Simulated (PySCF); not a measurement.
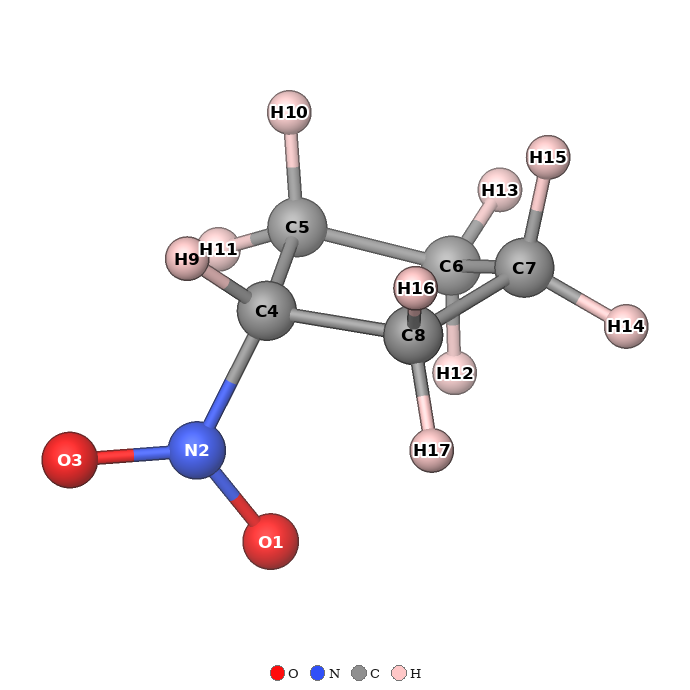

Distant atoms are faded towards the background colour. The geometry was computed by an optimisation with PBE0-D3(BJ)/def2-SVP. No frequency run is at hand to confirm it as a minimum.

How is the 5-membered ring C4–C5–C6–C7–C8 puckered?

It is an envelope, with C6 as the flap. The Cremer–Pople amplitude Q is 0.40 Å.

Give the torsion angles round the ring, beginning with the bond from its second to its third atom.

−39°, 39°, −23°, −1°, 25°.

Run time: the PBE0-D3(BJ)/def2-SVP geometry optimisation behind this (17 atoms in its input) took 70 s (wall time) on one thread of AMD EPYC 7B13, with a peak memory of 0.73 GiB. The host was shared with other jobs, which can slow a run.
